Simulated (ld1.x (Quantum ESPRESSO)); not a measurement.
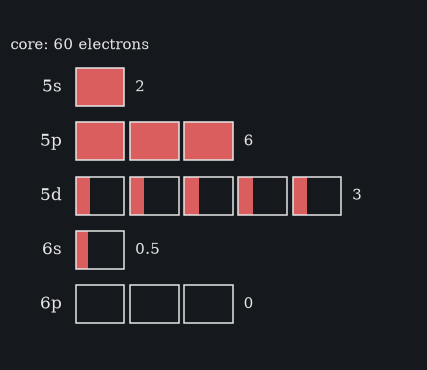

*The valence shells of the reference configuration: a box for each of the 2l + 1 orbitals, shaded by the share of the shell that is filled, with the electron count at the right.*

# Pseudopotential generation: Ta (part 1 of 2)

Tantalum (Ta, Z = 73), core [Kr] 4d10 4f14, reference valence 5s2 5p6 5d3 6s0.5 6p0 (an ion of charge +1.5), valence charge 13. Computed at this level: PAW potential, revPBE, fully relativistic, made with ld1.x (Quantum ESPRESSO) 7.5.

**Input file**
```
 &input
   title='Ta', zed=73., rel=2, dft='REVPBE', iswitch=3,
   config='[Xe] 4f14 5d3 6s0.5 6p0', rel_dist='average',
   nld=5, rlderiv=3.15, eminld=-8.0, emaxld=5.0, deld=0.04
 /
 &inputp
   pseudotype=3, lpaw=.true., tm=.true., lloc=-1, rcloc=1.95,
   nlcc=.true., rcore=1.10,
   which_augfun='BESSEL', rmatch_augfun=1.15,
   file_pseudopw='Ta.UPF', file_wfcaegen='ae.wfc', file_wfcncgen='nc.wfc', file_beta='beta', file_chi='chi', file_wfcusgen='us.wfc'
 /
6
5S  1  0   2.00   0.00  1.40  1.55  0.0
6S  2  0   0.50   0.00  1.40  1.55  0.0
5P  2  1   6.00   0.00  1.70  2.90  0.0
6P  3  1   0.00   0.00  1.70  2.90  0.0
5D  3  2   3.00   0.00  1.80  2.35  0.0
5D  3  2   0.00   1.30  1.80  2.35  0.0
 &test
   configts(1)='5s2 5p6 5d3 6s0.5 6p0'
 /
```

**Input of the test run**
```
 &input
   title='Ta', zed=73., rel=2, dft='REVPBE', iswitch=2,
   config='[Xe] 4f14 5d3 6s0.5 6p0', rel_dist='average'
 /
 &test
   file_pseudo='Ta.UPF', nconf=8,
   configts(1)='5s2 5p6 5d3 6s0.5 6p0',
   configts(2)='5s2 5p6 5d3 6s2 6p0',
   configts(3)='5s2 5p6 5d3 6s1 6p0',
   configts(4)='5s2 5p6 5d3 6s0 6p0',
   configts(5)='5s2 5p6 5d3 6s1.5 6p0',
   configts(6)='5s2 5p6 5d4 6s1 6p0',
   configts(7)='5s2 5p6 5d2 6s2 6p1',
   configts(8)='5s2 5p6 5d1 6s0 6p0'
 /
```

Run as:
```bash
ld1.x < Ta.in > Ta.out
```

**Log**
```
     Program LD1 v.7.5
     --------------------------- All-electron run ----------------------------

     Ta
     dirac relativistic calculation

     atomic number is 73.00
     dft =REVPBE   lsd =0 sic =0 latt =0  beta=0.20 tr2=1.0E-14
     Exchange-correlation= REVPBE
                           (   1   4   4   4   0   0   0)
     mesh =1273 r(mesh) = 100.43799 a.u. xmin = -7.00 dx = 0.01250
     1 Ry =  13.60569312 eV, c = 137.03599908

     n l j   nl                  e(Ry)          e(Ha)          e(eV)
     Spin orbit split results
     1 0 0.5 1S 1( 2.00)     -4945.9077     -2472.9539    -67292.5028
     2 0 0.5 2S 1( 2.00)      -849.8613      -424.9306    -11562.9515
     2 1 0.5 2P 1( 2.00)      -812.1033      -406.0516    -11049.2282
     2 1 1.5 2P 1( 4.00)      -718.7416      -359.3708     -9778.9773
     3 0 0.5 3S 1( 2.00)      -195.3130       -97.6565     -2657.3694
     3 1 0.5 3P 1( 2.00)      -178.5629       -89.2815     -2429.4725
     3 1 1.5 3P 1( 4.00)      -158.4626       -79.2313     -2155.9941
     4 0 0.5 4S 1( 2.00)       -40.4781       -20.2390      -550.7323
     4 1 0.5 4P 1( 2.00)       -33.5767       -16.7884      -456.8348
     4 1 1.5 4P 1( 4.00)       -28.9503       -14.4751      -393.8888
     3 2 1.5 3D 1( 4.00)      -130.2449       -65.1224     -1772.0717
     3 2 2.5 3D 1( 6.00)      -125.8675       -62.9337     -1712.5141
     5 0 0.5 5S 1( 2.00)        -6.1737        -3.0868       -83.9973
     5 1 0.5 5P 1( 2.00)        -4.1795        -2.0897       -56.8650
     5 1 1.5 5P 1( 4.00)        -3.5376        -1.7688       -48.1313
     4 2 1.5 4D 1( 4.00)       -17.6264        -8.8132      -239.8194
     4 2 2.5 4D 1( 6.00)       -16.7765        -8.3883      -228.2563
     4 3 2.5 4F 1( 6.00)        -2.7119        -1.3559       -36.8967
     4 3 3.5 4F 1( 8.00)        -2.5662        -1.2831       -34.9150
     5 2 1.5 5D 1( 1.20)        -1.0731        -0.5366       -14.6006
     5 2 2.5 5D 1( 1.80)        -1.0238        -0.5119       -13.9291
     6 0 0.5 6S 1( 0.50)        -1.0883        -0.5442       -14.8073
     6 1 0.5 6P 1( 0.00)        -0.7352        -0.3676       -10.0029
     6 1 1.5 6P 1( 0.00)        -0.6751        -0.3375        -9.1845
     Averaged results
     1 0     1S 1( 2.00)     -4945.9077     -2472.9539    -67292.5028
     2 0     2S 1( 2.00)      -849.8613      -424.9306    -11562.9515
     2 1     2P 1( 6.00)      -749.8621      -374.9311    -10202.3943
     3 0     3S 1( 2.00)      -195.3130       -97.6565     -2657.3694
     3 1     3P 1( 6.00)      -165.1627       -82.5814     -2247.1536
     4 0     4S 1( 2.00)       -40.4781       -20.2390      -550.7323
     4 1     4P 1( 6.00)       -30.4924       -15.2462      -414.8708
     3 2     3D 1(10.00)      -127.6184       -63.8092     -1736.3372
     5 0     5S 1( 2.00)        -6.1737        -3.0868       -83.9973
     5 1     5P 1( 6.00)        -3.7516        -1.8758       -51.0425
     4 2     4D 1(10.00)       -17.1165        -8.5582      -232.8816
     4 3     4F 1(14.00)        -2.6286        -1.3143       -35.7643
     5 2     5D 1( 3.00)        -1.0435        -0.5218       -14.1977
     6 0     6S 1( 0.50)        -1.0883        -0.5442       -14.8073
     6 1     6P 1( 0.00)        -0.6951        -0.3476        -9.4573

     final scf error:  9.5E-15 reached in  23 iterations

     Etot =  -31251.389423 Ry,  -15625.694712 Ha, -425196.814158 eV

     Ekin =   35090.636945 Ry,   17545.318473 Ha,  477432.437767 eV
     Encl =  -77894.473004 Ry,  -38947.236502 Ha,-1059808.295676 eV
     Eh   =   12187.297956 Ry,    6093.648978 Ha,  165816.635981 eV
     Exc  =    -634.851319 Ry,    -317.425660 Ha,   -8637.592231 eV

     normalization and overlap integrals

     s(1S/1S) =  1.000000  <r> =   0.0187  <r2> =    0.0005  r(max) =   0.0116
     s(2S/2S) =  1.000000  <r> =   0.0783  <r2> =    0.0073  r(max) =   0.0670
     s(2P/2P) =  1.000000  <r> =   0.0649  <r2> =    0.0052  r(max) =   0.0503
     s(2P/2P) =  1.000000  <r> =   0.0727  <r2> =    0.0064  r(max) =   0.0570
     s(3S/3S) =  1.000000  <r> =   0.2043  <r2> =    0.0478  r(max) =   0.1891
     s(3P/3P) =  1.000000  <r> =   0.1942  <r2> =    0.0440  r(max) =   0.1776
     s(3P/3P) =  1.000000  <r> =   0.2088  <r2> =    0.0506  r(max) =   0.1915
     s(4S/4S) =  1.000000  <r> =   0.4586  <r2> =    0.2377  r(max) =   0.4315
     s(4P/4P) =  1.000000  <r> =   0.4645  <r2> =    0.2458  r(max) =   0.4315
     s(4P/4P) =  1.000000  <r> =   0.4975  <r2> =    0.2817  r(max) =   0.4593
     s(3D/3D) =  1.000000  <r> =   0.1829  <r2> =    0.0393  r(max) =   0.1491
     s(3D/3D) =  1.000000  <r> =   0.1874  <r2> =    0.0411  r(max) =   0.1529
     s(5S/5S) =  1.000000  <r> =   1.1016  <r2> =    1.3648  r(max) =   0.9847
     s(5P/5P) =  1.000000  <r> =   1.2202  <r2> =    1.6890  r(max) =   1.0613
     s(5P/5P) =  1.000000  <r> =   1.3255  <r2> =    1.9948  r(max) =   1.1584
     s(4D/4D) =  1.000000  <r> =   0.5164  <r2> =    0.3095  r(max) =   0.4593
     s(4D/4D) =  1.000000  <r> =   0.5279  <r2> =    0.3232  r(max) =   0.4651
     s(4F/4F) =  1.000000  <r> =   0.6339  <r2> =    0.5111  r(max) =   0.4369
     s(4F/4F) =  1.000000  <r> =   0.6448  <r2> =    0.5302  r(max) =   0.4424
     s(5D/5D) =  1.000000  <r> =   2.0010  <r2> =    4.7566  r(max) =   1.5251
     s(5D/5D) =  1.000000  <r> =   2.0689  <r2> =    5.0874  r(max) =   1.5833
     s(6S/6S) =  1.000000  <r> =   2.9881  <r2> =   10.0463  r(max) =   2.6105
     s(6P/6P) =  1.000000  <r> =   3.6710  <r2> =   15.2120  r(max) =   3.1489
     s(6P/6P) =  1.000000  <r> =   3.9448  <r2> =   17.5225  r(max) =   3.4368

     ------------------------ End of All-electron run ------------------------

     --------------------- Generating PAW atomic setup --------------------

      Generating local potential from pseudized AE potential:
      Matching radius rcloc =   1.9500

      Local pseudo, rcloc= 1.934 Estimated cut-off energy=     6.40 Ry

      Computing core charge for nlcc:

       r > 1.10 : true rho core
       r < 1.10 : rho core = a sin(br)/r    a=  10.41  b=   2.43

      Integrated core pseudo-charge :   6.41

     Fully relativistic calculation: |psi|^2

     Wfc 5S LC norm =  0.99960301 SC norm =  0.00039699 missing  0.00000000
     Speed at rcutus      0.745 a.u.,  v/c =  0.005436,  (v/c)^2 = -0.00002955

     Wfc 6S LC norm =  0.99994318 SC norm =  0.00005479 missing  0.00000203
     Speed at rcutus      0.438 a.u.,  v/c =  0.003197,  (v/c)^2 =  0.00001022

     Wfc 5P LC norm =  0.99967786 SC norm =  0.00032213 missing  0.00000001
     Speed at rcutus      0.153 a.u.,  v/c =  0.001118,  (v/c)^2 = -0.00000125

     Wfc 5P LC norm =  0.99972491 SC norm =  0.00027505 missing  0.00000004
     Speed at rcutus      0.192 a.u.,  v/c =  0.001400,  (v/c)^2 = -0.00000196

     Wfc 6P LC norm =  0.99996270 SC norm =  0.00003705 missing  0.00000025
     Speed at rcutus      0.539 a.u.,  v/c =  0.003935,  (v/c)^2 =  0.00001548

     Wfc 6P LC norm =  0.99996716 SC norm =  0.00002897 missing  0.00000387
     Speed at rcutus      0.512 a.u.,  v/c =  0.003737,  (v/c)^2 =  0.00001396

     Wfc 5D LC norm =  0.99987896 SC norm =  0.00012099 missing  0.00000005
     Speed at rcutus      0.611 a.u.,  v/c =  0.004461,  (v/c)^2 =  0.00001990

     Wfc 5D LC norm =  0.99988687 SC norm =  0.00011152 missing  0.00000162
     Speed at rcutus      0.637 a.u.,  v/c =  0.004650,  (v/c)^2 =  0.00002162
      Wfc-us  5S rcutus= 1.544  Estimated cut-off energy=    22.30 Ry
      Wfc-us  6S rcutus= 1.544  Estimated cut-off energy=    42.62 Ry
      Wfc-us  5P rcutus= 2.885  Estimated cut-off energy=    11.04 Ry
      Wfc-us  5P rcutus= 2.885  Estimated cut-off energy=    10.87 Ry
      Wfc-us  6P rcutus= 2.885  Estimated cut-off energy=     8.76 Ry
      Wfc-us  6P rcutus= 2.885  Estimated cut-off energy=     8.55 Ry
      Wfc-us  5D rcutus= 2.362  Estimated cut-off energy=    20.78 Ry
      Wfc-us  5D rcutus= 2.362  Estimated cut-off energy=    20.70 Ry
      Wfc-us  5D rcutus= 2.362  Estimated cut-off energy=    37.71 Ry
      Wfc-us  5D rcutus= 2.362  Estimated cut-off energy=    37.30 Ry

     Required augmentation: BESSEL   radius:    1.150000
     Suggested rho cutoff for augmentation:  73.99 Ry

     Estimated PAW energy = -730.619492 Ryd

     The PAW screened D coefficients
     6.95656     2.56767     0.00000     0.00000     0.00000     0.00000
     0.00000     0.00000     0.00000     0.00000
     2.56767     0.92534     0.00000     0.00000     0.00000     0.00000
     0.00000     0.00000     0.00000     0.00000
     0.00000     0.00000    -3.57199     0.00000    -0.60032     0.00000
     0.00000     0.00000     0.00000     0.00000
     0.00000     0.00000     0.00000    -2.61656     0.00000    -0.56754
     0.00000     0.00000     0.00000     0.00000
     0.00000     0.00000    -0.60032     0.00000     0.34188     0.00000
     0.00000     0.00000     0.00000     0.00000
     0.00000     0.00000     0.00000    -0.56754     0.00000     0.18449
     0.00000     0.00000     0.00000     0.00000
     0.00000     0.00000     0.00000     0.00000     0.00000     0.00000
    -0.28631     0.00000     0.16428     0.00000
     0.00000     0.00000     0.00000     0.00000     0.00000     0.00000
     0.00000    -0.21466     0.00000     0.16146
     0.00000     0.00000     0.00000     0.00000     0.00000     0.00000
     0.16428     0.00000    -0.64669     0.00000
     0.00000     0.00000     0.00000     0.00000     0.00000     0.00000
     0.00000     0.16146     0.00000    -0.46240

     The PAW descreened D coefficients (US)
    -0.48757    -0.30528     0.00000     0.00000     0.00000     0.00000
     0.00000     0.00000     0.00000     0.00000
    -0.30528    -0.18984     0.00000     0.00000     0.00000     0.00000
     0.00000     0.00000     0.00000     0.00000
     0.00000     0.00000    11.50072     0.00000     3.33472     0.00000
     0.00000     0.00000     0.00000     0.00000
     0.00000     0.00000     0.00000    10.55495     0.00000     3.48005
     0.00000     0.00000     0.00000     0.00000
     0.00000     0.00000     3.33472     0.00000    -0.11252     0.00000
     0.00000     0.00000     0.00000     0.00000
     0.00000     0.00000     0.00000     3.48005     0.00000     0.32859
     0.00000     0.00000     0.00000     0.00000
     0.00000     0.00000     0.00000     0.00000     0.00000     0.00000
     2.36276     0.00000    -1.01734     0.00000
     0.00000     0.00000     0.00000     0.00000     0.00000     0.00000
     0.00000     2.00857     0.00000    -0.74942
     0.00000     0.00000     0.00000     0.00000     0.00000     0.00000
    -1.01734     0.00000    -5.80497     0.00000
     0.00000     0.00000     0.00000     0.00000     0.00000     0.00000
     0.00000    -0.74942     0.00000    -4.65885

     ------------------- End of pseudopotential generation -------------------

     --------------------------- All-electron run ----------------------------

     Ta
     dirac relativistic calculation

     atomic number is 73.00
     dft = SLA  PW   REVX PBC   lsd =0 sic =0 latt =0  beta=0.20 tr2=1.0E-14
     Exchange-correlation=  SLA  PW   REVX PBC
                           (   1   4   4   4   0   0   0)
     mesh =1273 r(mesh) = 100.43799 a.u. xmin = -7.00 dx = 0.01250
     1 Ry =  13.60569312 eV, c = 137.03599908

     n l j   nl                  e(Ry)          e(Ha)          e(eV)
     Spin orbit split results
     1 0 0.5 1S 1( 2.00)     -4945.9077     -2472.9539    -67292.5028
     2 0 0.5 2S 1( 2.00)      -849.8613      -424.9306    -11562.9515
     2 1 0.5 2P 1( 2.00)      -812.1033      -406.0516    -11049.2282
     2 1 1.5 2P 1( 4.00)      -718.7416      -359.3708     -9778.9773
     3 0 0.5 3S 1( 2.00)      -195.3130       -97.6565     -2657.3694
     3 1 0.5 3P 1( 2.00)      -178.5629       -89.2815     -2429.4725
     3 1 1.5 3P 1( 4.00)      -158.4626       -79.2313     -2155.9941
     4 0 0.5 4S 1( 2.00)       -40.4781       -20.2390      -550.7323
     4 1 0.5 4P 1( 2.00)       -33.5767       -16.7884      -456.8348
     4 1 1.5 4P 1( 4.00)       -28.9503       -14.4751      -393.8888
     3 2 1.5 3D 1( 4.00)      -130.2449       -65.1224     -1772.0717
     3 2 2.5 3D 1( 6.00)      -125.8675       -62.9337     -1712.5141
     5 0 0.5 5S 1( 2.00)        -6.1737        -3.0868       -83.9973
     5 1 0.5 5P 1( 2.00)        -4.1795        -2.0897       -56.8650
     5 1 1.5 5P 1( 4.00)        -3.5376        -1.7688       -48.1313
     4 2 1.5 4D 1( 4.00)       -17.6264        -8.8132      -239.8194
     4 2 2.5 4D 1( 6.00)       -16.7765        -8.3883      -228.2563
     4 3 2.5 4F 1( 6.00)        -2.7119        -1.3559       -36.8967
     4 3 3.5 4F 1( 8.00)        -2.5662        -1.2831       -34.9150
     5 2 1.5 5D 1( 1.20)        -1.0731        -0.5366       -14.6006
     5 2 2.5 5D 1( 1.80)        -1.0238        -0.5119       -13.9291
     6 0 0.5 6S 1( 0.50)        -1.0883        -0.5442       -14.8073
     6 1 0.5 6P 1( 0.00)        -0.7352        -0.3676       -10.0029
     6 1 1.5 6P 1( 0.00)        -0.6751        -0.3375        -9.1845
     Averaged results
     1 0     1S 1( 2.00)     -4945.9077     -2472.9539    -67292.5028
     2 0     2S 1( 2.00)      -849.8613      -424.9306    -11562.9515
     2 1     2P 1( 6.00)      -749.8621      -374.9311    -10202.3943
     3 0     3S 1( 2.00)      -195.3130       -97.6565     -2657.3694
     3 1     3P 1( 6.00)      -165.1627       -82.5814     -2247.1536
     4 0     4S 1( 2.00)       -40.4781       -20.2390      -550.7323
     4 1     4P 1( 6.00)       -30.4924       -15.2462      -414.8708
     3 2     3D 1(10.00)      -127.6184       -63.8092     -1736.3372
     5 0     5S 1( 2.00)        -6.1737        -3.0868       -83.9973
     5 1     5P 1( 6.00)        -3.7516        -1.8758       -51.0425
     4 2     4D 1(10.00)       -17.1165        -8.5582      -232.8816
     4 3     4F 1(14.00)        -2.6286        -1.3143       -35.7643
     5 2     5D 1( 3.00)        -1.0435        -0.5218       -14.1977
     6 0     6S 1( 0.50)        -1.0883        -0.5442       -14.8073
     6 1     6P 1( 0.00)        -0.6951        -0.3476        -9.4573

     final scf error:  9.5E-15 reached in  23 iterations

     Etot =  -31251.389423 Ry,  -15625.694712 Ha, -425196.814158 eV

     Ekin =   35090.636945 Ry,   17545.318473 Ha,  477432.437767 eV
     Encl =  -77894.473004 Ry,  -38947.236502 Ha,-1059808.295676 eV
     Eh   =   12187.297956 Ry,    6093.648978 Ha,  165816.635981 eV
     Exc  =    -634.851319 Ry,    -317.425660 Ha,   -8637.592231 eV

     normalization and overlap integrals

     s(1S/1S) =  1.000000  <r> =   0.0187  <r2> =    0.0005  r(max) =   0.0116
     s(2S/2S) =  1.000000  <r> =   0.0783  <r2> =    0.0073  r(max) =   0.0670
     s(2P/2P) =  1.000000  <r> =   0.0649  <r2> =    0.0052  r(max) =   0.0503
     s(2P/2P) =  1.000000  <r> =   0.0727  <r2> =    0.0064  r(max) =   0.0570
     s(3S/3S) =  1.000000  <r> =   0.2043  <r2> =    0.0478  r(max) =   0.1891
     s(3P/3P) =  1.000000  <r> =   0.1942  <r2> =    0.0440  r(max) =   0.1776
     s(3P/3P) =  1.000000  <r> =   0.2088  <r2> =    0.0506  r(max) =   0.1915
     s(4S/4S) =  1.000000  <r> =   0.4586  <r2> =    0.2377  r(max) =   0.4315
     s(4P/4P) =  1.000000  <r> =   0.4645  <r2> =    0.2458  r(max) =   0.4315
     s(4P/4P) =  1.000000  <r> =   0.4975  <r2> =    0.2817  r(max) =   0.4593
     s(3D/3D) =  1.000000  <r> =   0.1829  <r2> =    0.0393  r(max) =   0.1491
     s(3D/3D) =  1.000000  <r> =   0.1874  <r2> =    0.0411  r(max) =   0.1529
     s(5S/5S) =  1.000000  <r> =   1.1016  <r2> =    1.3648  r(max) =   0.9847
     s(5P/5P) =  1.000000  <r> =   1.2202  <r2> =    1.6890  r(max) =   1.0613
     s(5P/5P) =  1.000000  <r> =   1.3255  <r2> =    1.9948  r(max) =   1.1584
     s(4D/4D) =  1.000000  <r> =   0.5164  <r2> =    0.3095  r(max) =   0.4593
     s(4D/4D) =  1.000000  <r> =   0.5279  <r2> =    0.3232  r(max) =   0.4651
     s(4F/4F) =  1.000000  <r> =   0.6339  <r2> =    0.5111  r(max) =   0.4369
     s(4F/4F) =  1.000000  <r> =   0.6448  <r2> =    0.5302  r(max) =   0.4424
     s(5D/5D) =  1.000000  <r> =   2.0010  <r2> =    4.7566  r(max) =   1.5251
     s(5D/5D) =  1.000000  <r> =   2.0689  <r2> =    5.0874  r(max) =   1.5833
     s(6S/6S) =  1.000000  <r> =   2.9881  <r2> =   10.0463  r(max) =   2.6105
     s(6P/6P) =  1.000000  <r> =   3.6710  <r2> =   15.2120  r(max) =   3.1489
     s(6P/6P) =  1.000000  <r> =   3.9448  <r2> =   17.5225  r(max) =   3.4368

     ------------------------ End of All-electron run ------------------------

     Computing logarithmic derivative in   3.16866

       Warning: n=3, l=1 expected 1 nodes, found 0
       Setting wfc to zero for this iteration
       (This warning will only be printed once per wavefunction)

       Zero norm: self consistency problem; state:  7 (l=  1, j=0.5)
       Zero norm: self consistency problem; state:  8 (l=  1, j=1.5)
     Computing logarithmic derivative in   3.16866
     Computing the partial wave expansion
     R is outside the sphere for l=    0 j= 0.50
     R is outside the sphere for l=    0 j= 0.50
     R is outside the sphere for l=    1 j= 0.50
     R is outside the sphere for l=    1 j= 0.50
     R is outside the sphere for l=    1 j= 1.50
     R is outside the sphere for l=    1 j= 1.50
     R is outside the sphere for l=    2 j= 1.50
     R is outside the sphere for l=    2 j= 1.50
     R is outside the sphere for l=    2 j= 2.50
     R is outside the sphere for l=    2 j= 2.50

     ---------------------- Testing the pseudopotential ----------------------

     Ta
     dirac relativistic calculation

     atomic number is 73.00   valence charge is 13.00
     dft = SLA  PW   REVX PBC   lsd =0 sic =0 latt =0  beta=0.20 tr2=1.0E-14
     mesh =1273 r(mesh) = 100.43799 xmin = -7.00 dx = 0.01250

     n l  j  nl             e AE (Ry)       e PS (Ry)    De AE-PS (Ry)
     1 0 0.5 5S   1( 2.00)       -6.17369       -6.17369        0.00000
     2 1 0.5 5P   1( 2.00)       -4.17950       -4.17950        0.00001
     2 1 1.5 5P   1( 4.00)       -3.53758       -3.53759        0.00001
     3 2 1.5 5D   1( 1.20)       -1.07312       -1.07312        0.00000
     3 2 2.5 5D   1( 1.80)       -1.02377       -1.02377        0.00000
     2 0 0.5 6S   1( 0.50)       -1.08832       -1.08832       -0.00000
     3 1 0.5 6P   1( 0.00)       -0.73520       -0.73520        0.00000
     3 1 1.5 6P   1( 0.00)       -0.67505       -0.67505        0.00000

     eps = 1.3E-16  iter =  6

     Etot =  -31251.389423 Ry,  -15625.694712 Ha, -425196.814158 eV
     Etotps =  -730.619490 Ry,    -365.309745 Ha,   -9940.584575 eV

     Ekin =     232.653532 Ry,     116.326766 Ha,    3165.412557 eV
     Encl =    -408.610964 Ry,    -204.305482 Ha,   -5559.435385 eV
     Ehrt =      80.189264 Ry,      40.094632 Ha,    1091.030520 eV
     Ecxc =    -634.851322 Ry,    -317.425661 Ha,   -8637.592267 eV
     (Ecc =      -9.697685 Ry,      -4.848842 Ha,    -131.943726 eV)

     ---------------------- End of pseudopotential test ----------------------
```

(Continued in part 2.) Outcome of the run: generated; ld1.x warns of wrong node counts.

Timing: the run behind this took 4.2 s of wall time on one thread (processor not recorded).
